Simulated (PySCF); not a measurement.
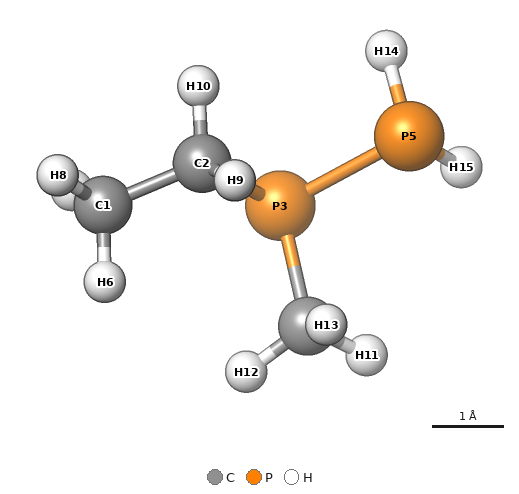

Fig. 1: The structure (ball-and-stick view, seen at a tilt; atoms are numbered from 1 in the order of the input). Bond lengths as drawn: C–C 1.52 Å, C–H 1.09 Å, C–P 1.86 to 1.87 Å, H–P 1.39 Å and P–P 2.18 Å.

Run report: C$_{3}$H$_{10}$P$_{2}$, NMR shielding calculation

- system: C$_{3}$H$_{10}$P$_{2}$
- method: GIAO PBE0/pcSseg-1 NMR shielding, non-relativistic, gas phase (PySCF 2.14.0)

The geometry comes from this level: GFN2-xTB. Figures and captions count atoms from 1; the log counts them from 0 in places.

### The input
```
{"job": {"kind": "nmr", "xc": "PBE0", "basis": "pcSseg-1"}, "charge": 0, "multiplicity": 1}
C     -2.076895    -0.401338    -0.410501
C     -0.930635     0.596280    -0.322491
P      0.672220    -0.121329    -0.958527
C      1.123131    -1.177779     0.498186
P      1.921889     1.591716    -0.463439
H     -1.898072    -1.257057     0.236915
H     -2.187791    -0.762997    -1.430652
H     -3.010693     0.067877    -0.105824
H     -0.795755     0.939988     0.707292
H     -1.154424     1.468777    -0.944121
H      2.162004    -1.488921     0.396740
H      0.498051    -2.068594     0.500818
H      0.995927    -0.637607     1.435416
H      1.617655     2.249860    -1.651806
H      3.058974     1.009114    -1.015571
```

The first line tells a small driver script what to run in PySCF; the rest is the geometry in Å.

Run on 1 CPU thread, shared host.

Run as:
```bash
OMP_NUM_THREADS=1 python <driver script> task.json out
```

### Output
```
coarse grid: 12712 points
cycle   1  E = -802.5209578403  dE =  2.132e-01  |g| = 3.659e-01  |ddm| = 3.338e+00
cycle   2  E = -802.5100412862  dE =  1.092e-02  |g| = 4.191e-01  |ddm| = 6.840e-01
cycle   3  E = -802.5560630045  dE = -4.602e-02  |g| = 3.786e-02  |ddm| = 3.901e-01
cycle   4  E = -802.5564338998  dE = -3.709e-04  |g| = 1.473e-02  |ddm| = 7.447e-02
cycle   5  E = -802.5564905603  dE = -5.666e-05  |g| = 3.529e-03  |ddm| = 2.148e-02
cycle   6  E = -802.5564933085  dE = -2.748e-06  |g| = 1.373e-03  |ddm| = 5.152e-03
final grid: 111200 points
cycle   7  E = -802.5876838943  dE = -2.666e-05  |g| = 8.460e-03  |ddm| = 2.917e-02
cycle   8  E = -802.5876731920  dE =  1.070e-05  |g| = 1.061e-02  |ddm| = 1.637e-02
cycle   9  E = -802.5877022689  dE = -2.908e-05  |g| = 4.264e-04  |ddm| = 9.733e-03
cycle  10  E = -802.5877023199  dE = -5.098e-08  |g| = 1.376e-04  |ddm| = 8.104e-04
cycle  11  E = -802.5877023246  dE = -4.712e-09  |g| = 4.641e-05  |ddm| = 2.084e-04
cycle  12  E = -802.5877023252  dE = -5.634e-10  |g| = 8.552e-06  |ddm| = 6.723e-05
```

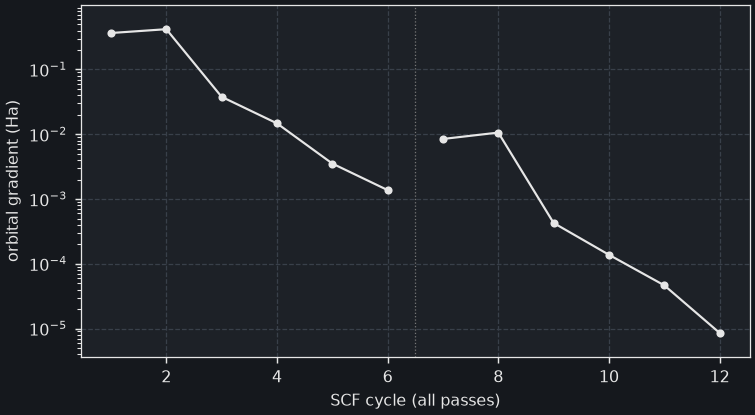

Fig. 2: Convergence of the self-consistent field: orbital gradient against the SCF cycle. The dotted line marks the change from a coarse to the final integration grid. The first 6 cycles use a coarse grid, the final grid takes over at cycle 7, and the field converges after 12 cycles in all.

```
converged SCF energy = -802.5877023252

GIAO shielding tensors (ppm)
atom      isotropic    diamagn.    paramagn.     s11        s22        s33       span
  0 C      173.692     246.256     -72.564    160.390    172.611    188.076     27.686
  1 C      156.174     253.832     -97.658    141.713    155.183    171.625     29.912
  2 P      403.910     967.222    -563.312    372.510    386.617    452.604     80.094
  3 C      172.117     253.877     -81.760    156.898    169.666    189.787     32.889
  4 P      522.362     967.247    -444.885    445.452    529.768    591.865    146.414
  5 H       30.665      30.623       0.042     25.349     30.456     36.189     10.840
  6 H       30.664      29.427       1.237     26.010     28.761     37.222     11.212
  7 H       30.220      28.458       1.761     24.993     27.331     38.335     13.343
  8 H       30.428      32.856      -2.429     25.876     30.646     34.761      8.885
  9 H       30.317      32.433      -2.116     24.552     30.369     36.030     11.478
 10 H       30.762      30.798      -0.037     26.051     28.042     38.192     12.140
 11 H       30.233      31.405      -1.172     25.214     28.068     37.416     12.202
 12 H       30.948      31.754      -0.806     27.276     28.602     36.966      9.690
 13 H       29.439      30.319      -0.881     24.017     27.009     37.291     13.274
 14 H       29.499      30.254      -0.754     24.077     26.926     37.496     13.419
```

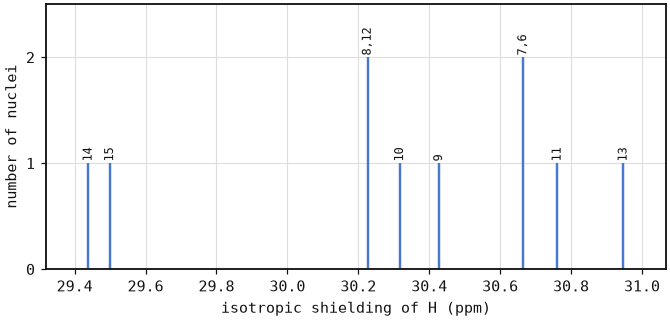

Fig. 3: Isotropic shieldings of the hydrogen nuclei in this fixed geometry, labelled by atom number; shielding grows to the right, so chemical shift grows to the left. The least shielded is H14 (29.4 ppm), the most shielded H13 (30.9 ppm).

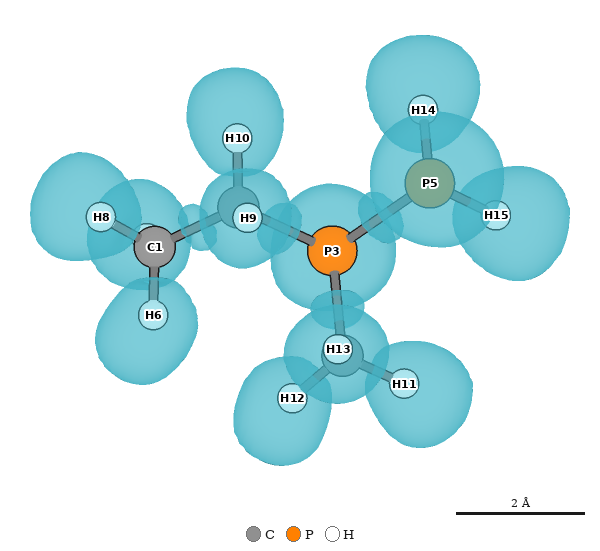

Fig. 4: Isosurface of the electron localisation function at 0.85 (cyan), seen face on. Core shells and regions of very low density are left out. Along the contacts the grid gives the following. C–C (1.52 Å): the ELF peaks at about 0.95 between the atoms, as expected for localised, shared-pair bonding. C–P (1.86 Å): the ELF peaks at about 0.95 between the atoms, which marks a covalent bond.

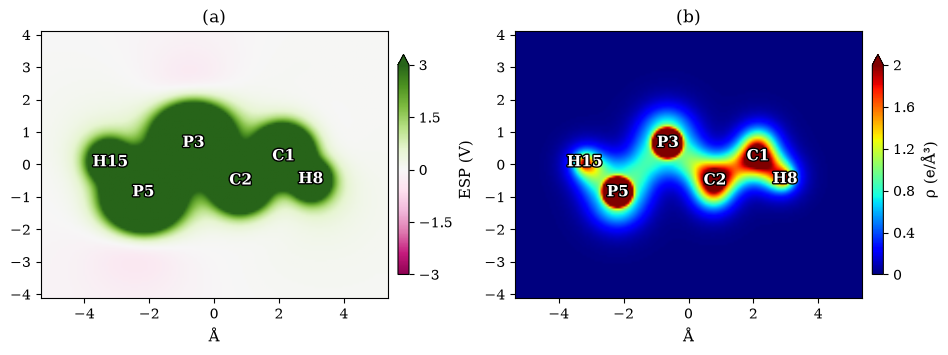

Fig. 5: (a) molecular electrostatic potential; (b) total electron density on the plane of atoms C2, C1 and H8. The section cuts through C, P and H sites. C–C (1.52 Å): ρ at the midpoint is about 1.6 e/Å³. P–P (2.18 Å): ρ at the midpoint is about 0.86 e/Å³. C–H (1.09 Å): ρ is about 2 e/Å³ halfway.

### Key numbers

```tsv
quantity	value
outcome	converged
total energy	−802.587702 hartree
HOMO	−6.29 eV
LUMO	0.25 eV
dipole moment	0.76 D
isotropic shielding, C	156.2 to 173.7 ppm
isotropic shielding, P	403.9 to 522.4 ppm
isotropic shielding, H	29.4 to 30.9 ppm
wall time	20 s
peak memory	0.76 GiB
```

Hardware: one thread of Arm Neoverse V1. The machine was shared with other jobs.
